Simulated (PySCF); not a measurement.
## Frequency calculation of GeNH4Cl

System: GeNH4Cl.
Method: RKS PBE0-D4/def2-SVP, density fitting (PySCF 2.14.0).

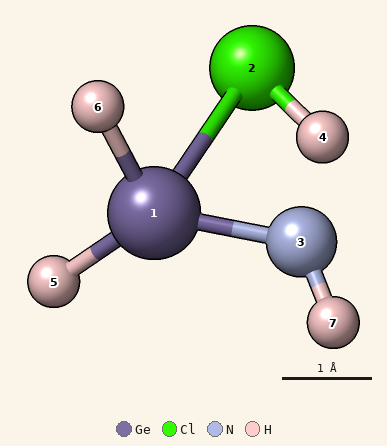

*The input geometry (ball-and-stick view, seen at a tilt; atoms are numbered from 1 in the order of the input). Sticks mark near contacts.*

**Summary**

- outcome: converged
- total energy: −70569.0755 eV
- hardware: 4 threads of Intel Xeon @ 2.60GHz, 23 GiB of memory available, shared host
- wall time: 42 s (CPU time 2.2 min)
- peak memory: 1.2 GiB

**Input file**
```python
import json, numpy as np
from pyscf import gto, scf, dft, mp, cc
EV, BOHR = 27.211386245988, 0.529177210903
mol = gto.M(atom="""
Ge -0.747100 -0.250300 0.031400
Cl 0.958700 1.261200 1.329300
N 0.695800 -0.471300 -0.850400
H 1.393200 0.547200 0.268900
H -2.021400 0.573700 -0.255300
H -0.992600 -1.024300 1.320900
H 0.713500 -0.636200 -1.844700
""", basis="def2-svp", charge=0, spin=0, max_memory=7225, verbose=0)
def mean_field(mol, dm=None):
    mf = dft.RKS(mol, xc="pbe0").density_fit()
    mf.conv_tol = 1e-9; mf.grids.level = 4
    mf.kernel(dm0=dm)
    if not mf.converged: mf = mf.newton().run(mf.mo_coeff, mf.mo_occ)
    assert mf.converged
    return mf
def d4(mol):
    from pyscf.dispersion.dftd4 import DFTD4Dispersion
    real = gto.M(atom=[(mol.atom_pure_symbol(i), mol.atom_coord(i)) for i in range(7)], unit='B', charge=mol.charge, spin=None, basis='def2-svp', verbose=0)
    r = DFTD4Dispersion(real, xc="pbe0", atm=True).get_dispersion(grad=True); return r["energy"], r["gradient"]
def energy_and_gradient(mol, dm=None):
    mf = mean_field(mol, dm); e, g = d4(mol)
    return mf, (mf.e_tot + e) * EV, (mf.nuc_grad_method().kernel()[:7] + g) * EV / BOHR
out = {}
from pyscf.hessian import thermo
mf = mean_field(mol); n = mol.natm; h = mf.Hessian().kernel(); x0 = mol.atom_coords()
for i in range(n):
    for a in range(3):
        g = []
        for s in (1, -1):
            x = x0.copy(); x[i, a] += s * 0.005; g.append(d4(mol.set_geom_(x, unit='B', inplace=False))[1])
        h[i, :, a, :] += (g[0] - g[1]) / 0.01
for i in range(n): h[i, i] -= h[i].sum(0)  # translational sum rule: the analytic Hessian lacks the grid's response
w = thermo.harmonic_analysis(mol, h, imaginary_freq=False)['freq_wavenumber']; r = w[w > 0] * 1.239842e-4; T = [298.15, 498.15, 698.15, 898.15]
print("Vibrations: " + " ".join(f"{a:.2f}" for a in w) + f" cm⁻¹, zero-point energy {r.sum() / 2:.6f} eV")
A = [r.sum() / 2 + 8.617333e-5 * t * np.log(1 - np.exp(-r / 8.617333e-5 / t)).sum() for t in T]
out.update(energy=(mf.e_tot + d4(mol)[0]) * EV, converged=True, hessian=(h.transpose(0, 2, 1, 3).reshape(3 * n, -1) * EV / BOHR**2).round(5).tolist(), temperatures=T, free_energy=A)
out['s2'] = mf.spin_square()[0]; out['nelec'] = mol.nelec
print(f"Total energy {out['energy']:.6f} eV, <S^2> {out['s2']:.4f}")
json.dump(out, open("out.json", "w"), default=float)
```

Launch command:
```bash
OMP_NUM_THREADS=4 python run.py
```

**Log**
```
Vibrations: -491.86 -257.76 48.55 267.43 472.62 532.22 613.12 672.73 845.60 918.33 934.48 2057.18 2119.94 2224.45 3737.19 cm⁻¹, zero-point energy 0.957395 eV
Total energy -70569.075506 eV, <S^2> 0.0000
```

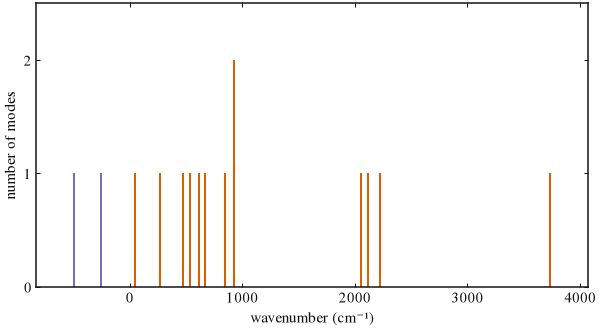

*Harmonic vibrational wavenumbers from the force constants; neighbouring modes closer than 19 cm⁻¹ are counted in one stick, and imaginary ones are drawn at negative wavenumbers.*

15 modes from 492i to 3737 cm⁻¹, 2 imaginary beyond 8i (492i, 258i cm⁻¹): not a minimum.
